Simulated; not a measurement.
# Ligand exchange: C4H8 + Cd(SH)2 → C3H6S + Cd(CH3)(SH)

Species: C4H8 (1-butene) `C=CCC`, singlet; Cd(SH)2, singlet; C3H6S `C=CCS`, singlet; Cd(CH3)(SH), singlet. The partners trade CH3 for SH: C–CH3 and Cd–SH bonds give way to C–SH and Cd–CH3.

Shapes, held fixed at every level: PBE0-D4/def2-TZVP. Flexible molecules stand in one conformer, not always the lowest. Programs: an electronic-structure code. Electronic energies: no zero-point or thermal term.

```json
{"level": "HF/def2-SVP", "kind": "Hartree–Fock", "ΔE (kJ/mol)": "+152.6", "less CCSD(T)/def2-TZVPP": "+40.3"}
{"level": "PBE-D4/def2-TZVPP", "kind": "GGA", "ΔE (kJ/mol)": "+109.7", "less CCSD(T)/def2-TZVPP": "-2.6"}
{"level": "BHLYP-D4/def2-TZVPP", "kind": "global hybrid", "ΔE (kJ/mol)": "+125.9", "less CCSD(T)/def2-TZVPP": "+13.6"}
{"level": "PBE0-D4/def2-TZVPP", "kind": "global hybrid", "ΔE (kJ/mol)": "+118.0", "less CCSD(T)/def2-TZVPP": "+5.7"}
{"level": "wB97M-V/def2-TZVPP", "kind": "range-separated hybrid", "ΔE (kJ/mol)": "+117.4", "less CCSD(T)/def2-TZVPP": "+5.1"}
{"level": "CCSD/def2-SVP", "kind": "coupled cluster or CI", "ΔE (kJ/mol)": "+132.2", "less CCSD(T)/def2-TZVPP": "+19.9"}
{"level": "CCSD/def2-TZVPP", "kind": "coupled cluster or CI", "ΔE (kJ/mol)": "+116.5", "less CCSD(T)/def2-TZVPP": "+4.2"}
{"level": "CCSD(T)/def2-TZVPP", "kind": "coupled cluster or CI", "ΔE (kJ/mol)": "+112.3", "less CCSD(T)/def2-TZVPP": "0.0"}
```

The highest level, CCSD(T)/def2-TZVPP, gives ΔE = +112.3 kJ/mol; the levels span +109.7 to +152.6. The column of differences is taken from that level and isn't an error. No measured value is set beside it here. For atoms past krypton def2 sets carry core potentials with scalar relativity. Correlated rows may include outer-core shells of Cd, which these sets cover unevenly.

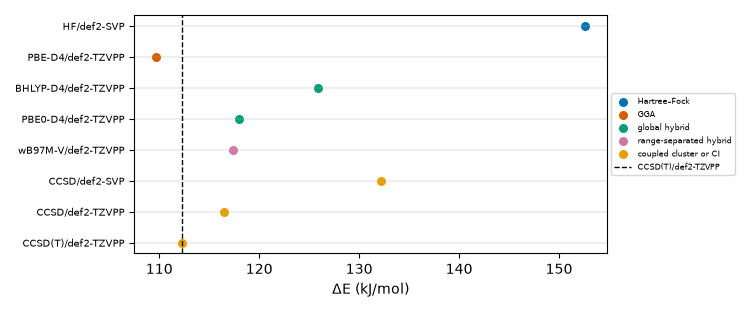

The values of the table, level by level.

Wall-clock times with 5 to 12 atoms in the input: PBE-D4/def2-TZVPP single point (4 runs), 1.9 to 3.3 s each; PBE0-D4/def2-TZVPP single point (4 runs), 1.9 to 4.1 s each; BHLYP-D4/def2-TZVPP single point (4 runs), 1.8 to 4.3 s each; CCSD(T)/def2-SVP single point (4 runs), 2.2 to 9.5 s each; wB97M-V/def2-TZVPP single point (4 runs), 6.5 to 14 s each; CCSD(T)/def2-TZVPP single point (4 runs), 33 s to 1.9 min each; PBE0-D4/def2-TZVP vibrational analysis (3 runs), 56 s to 1.8 min each. They ran on 2 threads (processor not recorded). This isn't a like-for-like benchmark. The program was a development build.
